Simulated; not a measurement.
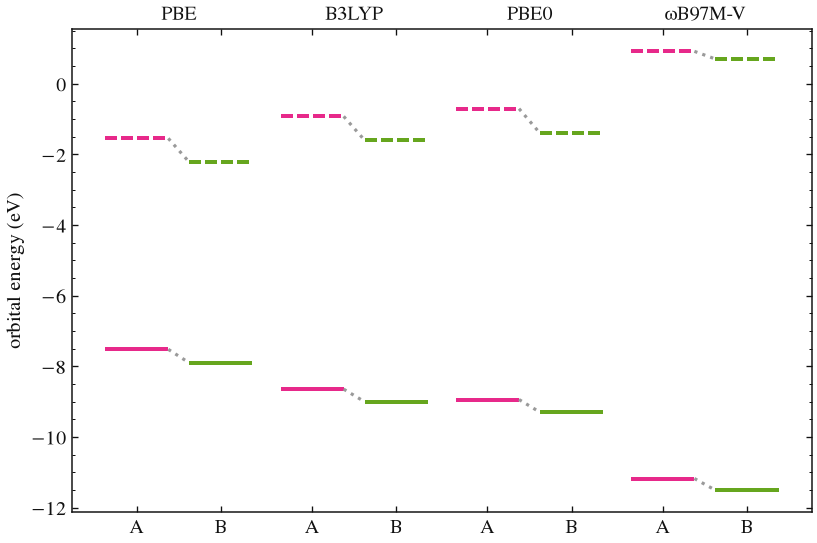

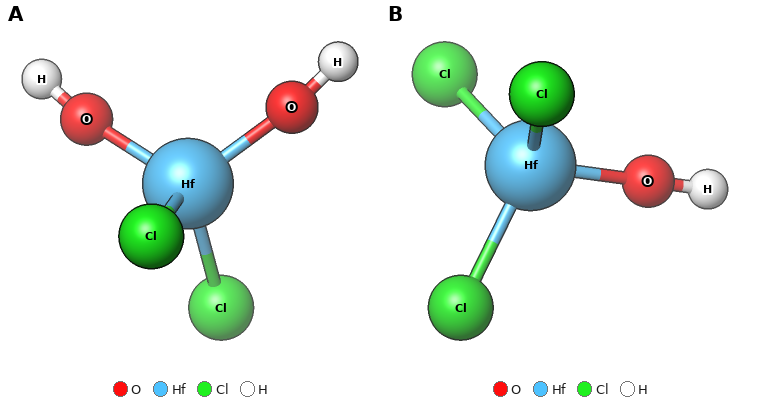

One change: A, HfH₂O₂Cl₂ (SMILES [OH][Hf]([OH])([Cl])[Cl]), becomes B, HfHOCl₃ (SMILES [OH][Hf]([Cl])([Cl])[Cl]). OH on Hf is replaced by Cl. HOMO (solid) and LUMO (dashed) computed in def2-TZVPP at PBE0-D4/def2-TZVP geometries, both minima by their frequencies, gas phase. Empty levels above zero depend strongly on the basis.

Question: What does the change do to HOMO and LUMO?

Answer: PBE: the HOMO falls by 0.38 eV, the LUMO falls by 0.68 eV, and the separation goes from 5.97 to 5.68 eV. B3LYP: the HOMO falls by 0.36 eV, the LUMO falls by 0.68 eV, and the separation goes from 7.73 to 7.40 eV. PBE0: the HOMO falls by 0.36 eV, the LUMO falls by 0.70 eV, and the separation goes from 8.24 to 7.90 eV. ωB97M-V: the HOMO falls by 0.33 eV, the LUMO falls by 0.22 eV, and the separation goes from 12.10 to 12.21 eV.

Question: Do the functionals agree on the effect?

Answer: They agree on the direction for both levels; the HOMO shift lies between −0.38 and −0.33 eV and the LUMO shift between −0.70 and −0.22 eV, while the separations themselves differ by up to 6.5 eV between functionals.

Known limits of this run: core potentials past krypton; spin-orbit coupling is left out, and with Hf it can shift these values.
